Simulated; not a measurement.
# How the atoms sit in CsPbBr₃

CsPbBr₃, trigonal, space group R3̄c (No. 167), with a = 8.509 Å and c = 20.242 Å. The picture shows the structure after relaxing cell and atoms with PBE.

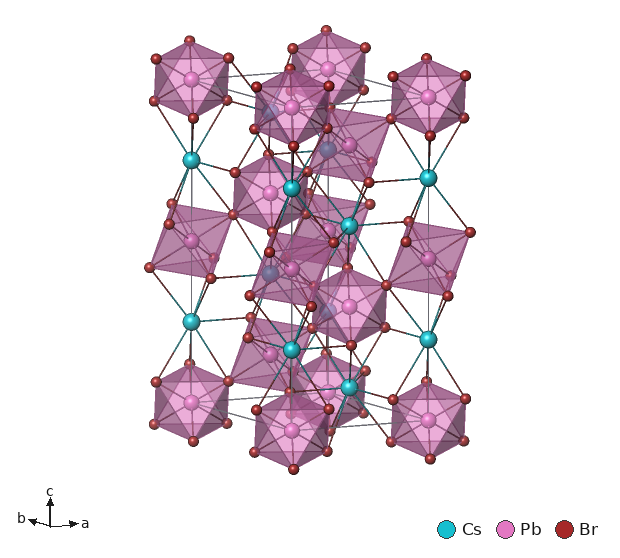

The Pb atoms sit inside the shaded polyhedra. Thin lines mark the conventional cell. Atoms beyond the cell are drawn where they complete the neighbours of those inside.

Around each Cs lie nine Br, three at 3.70 Å and six at 4.21 Å. Around each Pb lie six Br, at the corners of an octahedron, 3.03 Å away. The PbBr₆ octahedra share corners with one another. Each Br is bound to three Cs and two Pb. Taken together, the bonds run through the whole crystal in three dimensions.

With 6 formula units in a cell of 1269.3 Å³ the density is 4.55 g/cm³. The structure was constructed for the calculation and doesn't come from an experiment.

The run (cell relaxation, PBE, CsPbBr3, 10 atoms, k-mesh 6×6×6, cutoff 420 eV) took 41 s on 8 threads of Arm Neoverse V1, shared host.
